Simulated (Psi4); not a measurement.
# DSD-PBEP86/6-311+G(d,p) (density fitting for correlation) run of C2H2BF (SMILES C#CBF)

Aim: the vertical electron affinity of C2H2BF at DSD-PBEP86/6-311+G** (density fitting for correlation), from 2 runs. 

The calculation is run with Psi4 1.11.

1 further run of the same task is left out (set aside as unsound or not needed).

**1. The molecule**

The species is C2H2BF (6 atoms), meant as a singlet with charge 0. As SMILES, `C#CBF`. Geometry: relaxed at PBE0-D4/def2-TZVP.

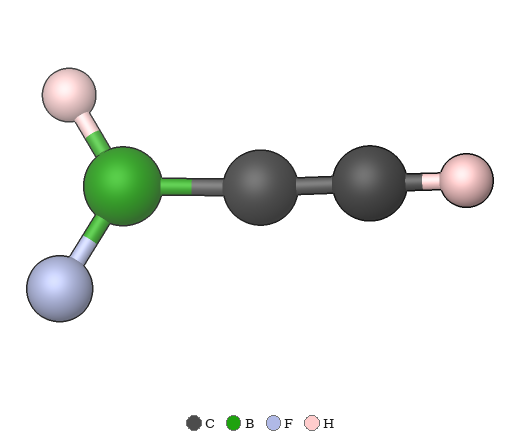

The structure, seen from a chosen angle (carbon dark grey, boron green, fluorine light blue, hydrogen pink).

**2. The energy at DSD-PBEP86/6-311+G(d,p) (density fitting for correlation)**

Input file calc.in:

```
memory 1600 MB

molecule mol {
  0 1
  C     -0.021100     0.988400    -1.258500
  C      0.000900     0.222400    -0.327200
  B      0.026000    -0.684600     0.891800
  F      0.064900    -1.994400     0.729000
  H     -0.040400     1.658500    -2.087600
  H      0.011700    -0.254300     2.006400
  symmetry c1
  no_reorient
  no_com
}

set puream true
set e_convergence 1e-09
set d_convergence 1e-08
set scf_type pk
set dft_radial_points 99
set dft_spherical_points 590
set num_frozen_docc 4

E = energy("dsd-pbep86/6-311+G**")
```

Command:

```sh
psi4 -i calc.in -o calc.out -n 1
```

calc.out:

```text
[...]
  Running in c1 symmetry.
[...]
  Nuclear repulsion =   82.590252321099513
[...]
  Multiplicity = 1
[...]
  Nalpha       = 14
  Nbeta        = 14
[...]
    Number of basis functions: 100
[...]
   @RKS iter   1:  -201.37997679307091   -1.09615e+00   4.74456e-03 DIIS/ADIIS
[...]
   @RKS iter  12:  -201.48134133286959   -3.26850e-12   2.71900e-09 DIIS
[...]
    Orbital Energies [Eh]
    ---------------------
    Doubly Occupied:
       1A    -25.749453     2A    -10.891670     3A    -10.863041
       4A     -7.383841     5A     -1.492463     6A     -0.958446
       7A     -0.750314     8A     -0.692335     9A     -0.642615
      10A     -0.614116    11A     -0.610433    12A     -0.476423
      13A     -0.395409    14A     -0.386290
[...]
  @RKS Final Energy:  -201.48134133286959
   => Energetics <=
    Nuclear Repulsion Energy =             82.5902523210995128
    One-Electron Energy =                -439.0261632952232844
    Two-Electron Energy =                 162.3698400409963938
    DFT Exchange-Correlation Energy =      -7.4152703997422114
    Empirical Dispersion Energy =           0.0000000000000000
    VV10 Nonlocal Energy =                  0.0000000000000000
    Total Energy =                       -201.4813413328695901
[...]
 Multipole Moments:
 ------------------------------------------------------------------------------------
     Multipole            Electronic (a.u.)      Nuclear  (a.u.)        Total (a.u.)
 ------------------------------------------------------------------------------------
 L = 1.  Multiply by 2.5417464519 to convert [e a0] to [Debye]
 Dipole X            :         -1.0856474            1.0661835           -0.0194639
 Dipole Y            :         24.6649401          -24.0063248            0.6586153
 Dipole Z            :         -2.9385373            2.6921038           -0.2464335
 Magnitude           :                                                    0.7034788
[...]
```

Wall time 11 s (1 thread of AMD EPYC 9R45 (Zen 5), shared host); peak memory 0.68 GiB.

**3. The doublet anion**

Input file c2h2bf.xyz:

```xyz
6
C2H2BF
C     -0.021100     0.988400    -1.258500
C      0.000900     0.222400    -0.327200
B      0.026000    -0.684600     0.891800
F      0.064900    -1.994400     0.729000
H     -0.040400     1.658500    -2.087600
H      0.011700    -0.254300     2.006400
```

Input file run.py:

```python
import psi4

psi4.set_memory('1600 MB')
psi4.set_num_threads(1)
psi4.set_output_file('run.log', False)

with open('c2h2bf.xyz') as f:
    atoms = ''.join(f.readlines()[2:])
m = psi4.geometry('-1 2\n' + atoms + 'symmetry c1')

psi4.set_options({
    'reference': 'uks',
    'puream': True,
    'e_convergence': 1e-09,
    'd_convergence': 1e-08,
    'scf_type': 'pk',
    'dft_radial_points': 99,
    'dft_spherical_points': 590,
    'num_frozen_docc': 4,
    'maxiter': 200,
})

result, w = psi4.energy("dsd-pbep86/6-311+G**", molecule=m, return_wfn=True)
print(f'total energy {result:.8f} hartree = {result * 27.211386:.5f} eV')
```

Command:

```sh
python run.py
```

run.log:

```text
[...]
  Running in c1 symmetry.
[...]
  Nuclear repulsion =   82.590252321099513
[...]
  Multiplicity = 2
[...]
  Nalpha       = 15
  Nbeta        = 14
[...]
    Number of basis functions: 100
[...]
   @UKS iter   1:  -201.24281958846035   -9.58997e-01   6.25212e-03 DIIS/ADIIS
[...]
   @UKS iter  18:  -201.46492113697536   -1.34435e-11   8.25577e-09 DIIS
[...]
   @S^2 Observed:                7.800040341E-01
[...]
    Orbital Energies [Eh]
    ---------------------
    Alpha Occupied:
       1A    -25.509212     2A    -10.648277     3A    -10.641014
       4A     -7.100287     5A     -1.260523     6A     -0.734516
       7A     -0.524055     8A     -0.469643     9A     -0.410816
      10A     -0.399455    11A     -0.379619    12A     -0.237356
      13A     -0.196632    14A     -0.164637    15A      0.026547
    Alpha Virtual:
      16A      0.158477    17A      0.177888    18A      0.187558
      19A      0.189434    20A      0.197645    21A      0.236240
      22A      0.255284    23A      0.303734    24A      0.310797
      25A      0.326918    26A      0.331911    27A      0.370231
[...]
  @UKS Final Energy:  -201.46492113697536
   => Energetics <=
    Nuclear Repulsion Energy =             82.5902523210995128
    One-Electron Energy =                -445.5681247983341109
    Two-Electron Energy =                 169.0055611905663966
    DFT Exchange-Correlation Energy =      -7.4926098503071756
    Empirical Dispersion Energy =           0.0000000000000000
    VV10 Nonlocal Energy =                  0.0000000000000000
    Total Energy =                       -201.4649211369753630
[...]
 Multipole Moments:
 ------------------------------------------------------------------------------------
     Multipole            Electronic (a.u.)      Nuclear  (a.u.)        Total (a.u.)
 ------------------------------------------------------------------------------------
 L = 1.  Multiply by 2.5417464519 to convert [e a0] to [Debye]
 Dipole X            :          0.1187213           -0.1124325            0.0062888
 Dipole Y            :         -4.0547729            3.8390780           -0.2156948
 Dipole Z            :          1.1030485           -1.6125021           -0.5094536
 Magnitude           :                                                    0.5532692
[...]
```

On the terminal:

```text
total energy -201.76091330 hartree = -5490.19409 eV
```

Run time: 22 s. Hardware: 1 thread of AMD EPYC 9R45 (Zen 5), shared host; peak memory 0.69 GiB.

**4. Summary of results**

At DSD-PBEP86/6-311+G** (density fitting for correlation), 4 core orbitals frozen:

| quantity | value |
| --- | --- |
| singlet C2H2BF: total energy | -201.77358 Eh |
| singlet C2H2BF: HOMO energy (SCF part's orbitals) | -10.51 eV |
| singlet C2H2BF: LUMO energy (SCF part's orbitals) | 0.18 eV |
| singlet C2H2BF: HOMO–LUMO gap (SCF part's orbitals) | 10.69 eV |
| doublet anion: total energy | -201.76091 Eh |
| doublet anion: HOMO energy (SCF part's orbitals) (highest over α and β) | 0.72 eV |
| doublet anion: LUMO energy (SCF part's orbitals) (lowest over α and β) | 4.31 eV |
| doublet anion: ⟨S²⟩ | 0.780 |
| vertical electron affinity (to the doublet anion) | -0.345 eV |

What this shows: The anion lies 0.34 eV (33.3 kJ/mol) above the neutral: the electron isn't bound at this level, and such a value depends on the basis. The HOMO (doublet anion) lies at positive energy, 0.72 eV; only total energies tell whether the electron is bound.
